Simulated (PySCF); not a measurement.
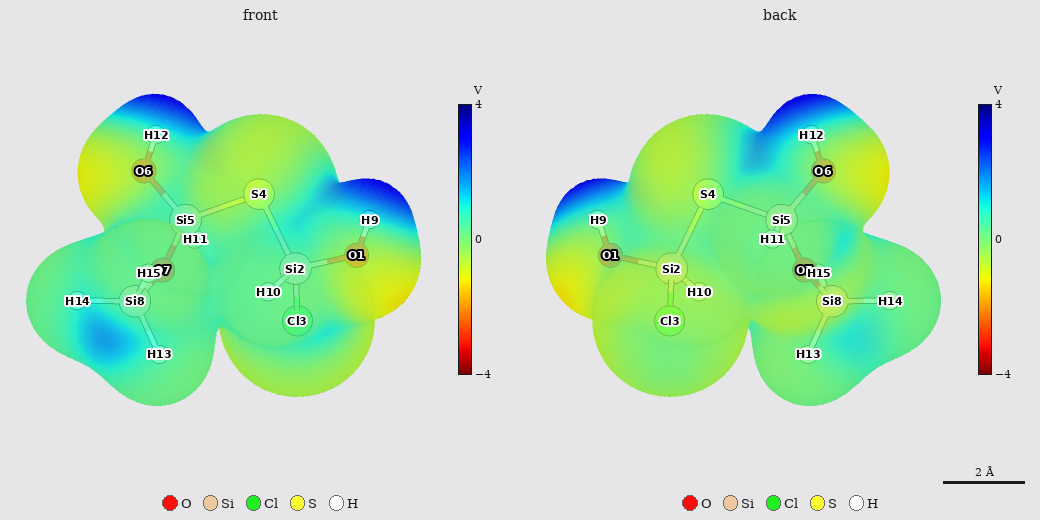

The picture shows: ClH₇O₃SSi₃. The electrostatic potential painted on the density surface at 0.002 e/bohr³, seen from the front and from behind; red is negative and blue positive.

Geometry: GFN2-xTB.

These are results of wB97X-D/6-31G*, SCF density, gas phase, non-relativistic (PySCF 2.14.0), not measurements.

```xyz
15

O     2.9369   -1.6028    1.4155
Si    1.4972   -1.2255    0.7837
Cl    0.8989   -2.7834   -0.3197
S     1.7772    0.5536   -0.3723
Si   -0.0677    0.6710   -1.4659
O    -0.2716    2.2056   -1.9184
O    -1.2713    0.2202   -0.5092
Si   -2.3377    0.3452    0.7134
H     3.6826   -1.0088    1.3760
H     0.5548   -0.9844    1.8580
H    -0.0703   -0.2560   -2.5746
H     0.4707    2.7866   -2.0618
H    -2.5560   -1.0462    1.1010
H    -3.5189    1.0024    0.1640
H    -1.7295    1.1303    1.7884
```

> Which sites attract a positive test charge, and which a negative one?

A positive charge is drawn to the negative regions and a negative charge to the positive ones. The most negative region (about −1.2 V) lies over O1, the most positive (about +3.1 V) over H9 and H12. O1 is a likely acceptor of a hydrogen bond.

> What dipole moment does the calculation give?

Its dipole moment is 2.22 D.

Timing: the wB97X-D/6-31G* NMR shielding run behind this (15 atoms in its input) took 2.2 min of wall time on one thread of Intel Xeon at 2.5 GHz, with a peak memory of 0.79 GiB. The host was shared with other jobs.
